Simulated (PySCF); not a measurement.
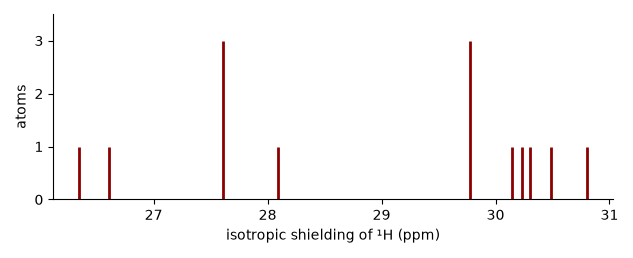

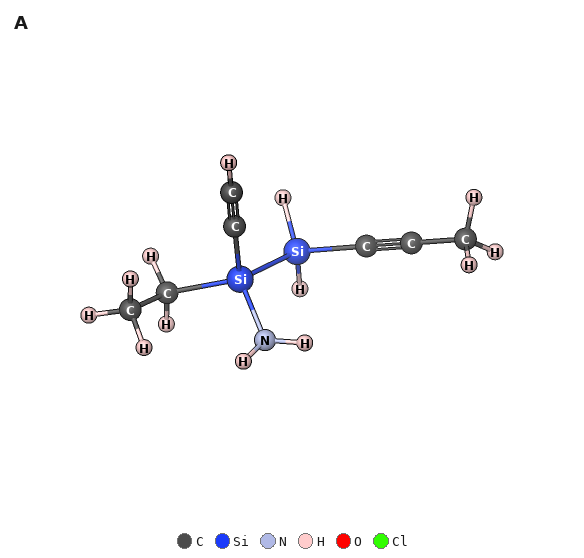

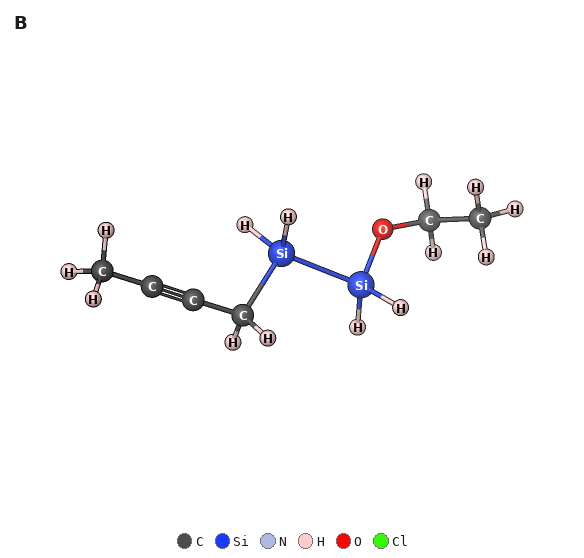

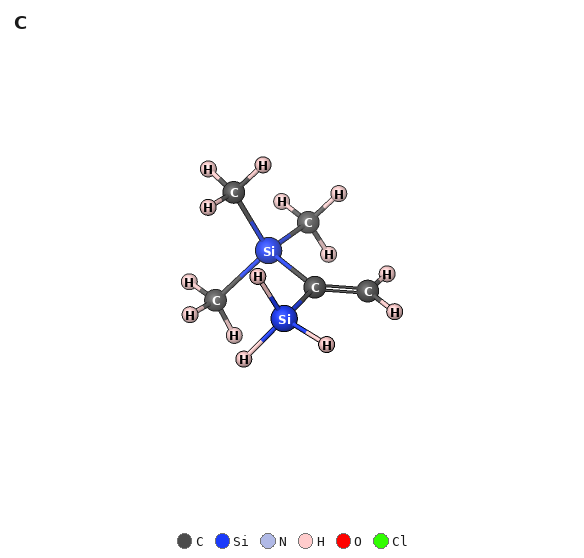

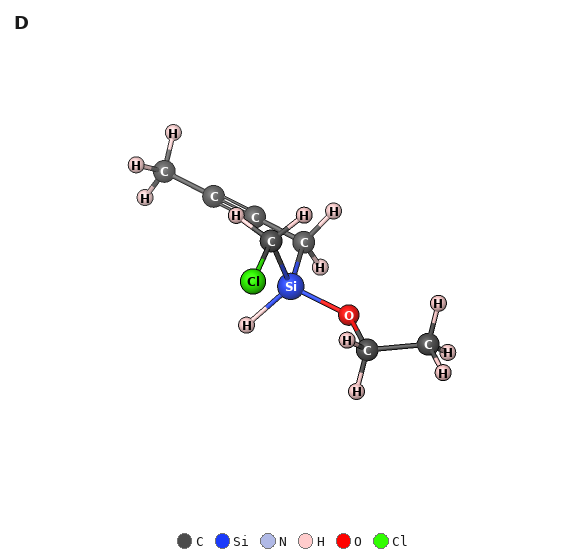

The sticks are computed shieldings of one of the molecules, for one fixed geometry (GFN2-xTB) with near-equal lines merged to their mean. Low shielding means a high chemical shift. Method: GIAO PBE0/pcSseg-1 NMR shielding, non-relativistic, gas phase (PySCF 2.14.0).

Which molecule gives this pattern?

B, `CC#CC[SiH2][SiH2]OCC`. Its 14 H atoms give lines at 26.34, 26.61, 27.60 (3 atoms), 28.09, 29.77 (3 atoms), 30.14, 30.23, 30.30, 30.49, 30.80 ppm.

The geometry is semi-empirical. Around Si such bond lengths and angles can be off by a tenth of an ångström or more and by several degrees, and values that hang on the shape move with them.

Cost: 4 timed runs behind this (PBE0/pcSseg-1 NMR shielding; inputs of 21 to 23 atoms) took 64 s to 2.5 min of wall time each, on one thread of Arm Neoverse N1. The hosts were shared, so the times are rough.
